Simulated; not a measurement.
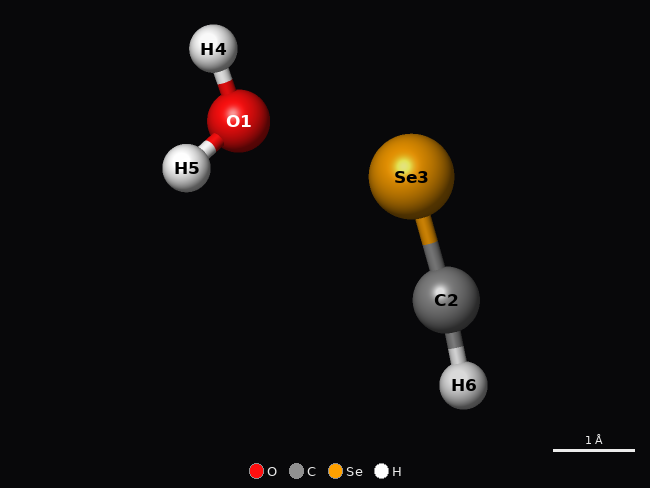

Atoms carry their numbers in the input. Charge +1, singlet. The computed structure is the end point of a PBE0-D4/def2-TZVP optimisation. No frequency run is at hand to confirm it as a minimum.

Q: What is the geometry at C2?

A: C2 has 2 neighbours (Se3 at 1.60, H6 at 1.08 Å); the arrangement is linear.

Q: How are the neighbours of atom 1 arranged?

A: O1 has 2 neighbours (H4 at 0.96, H5 at 0.96 Å); the arrangement is bent.

Timing: the PBE0-D4/def2-TZVP run behind this (6 atoms in its input) took 34 s of wall time on 2 threads of Arm Neoverse V1. The host was shared, so the time is rough. The program was a development build.
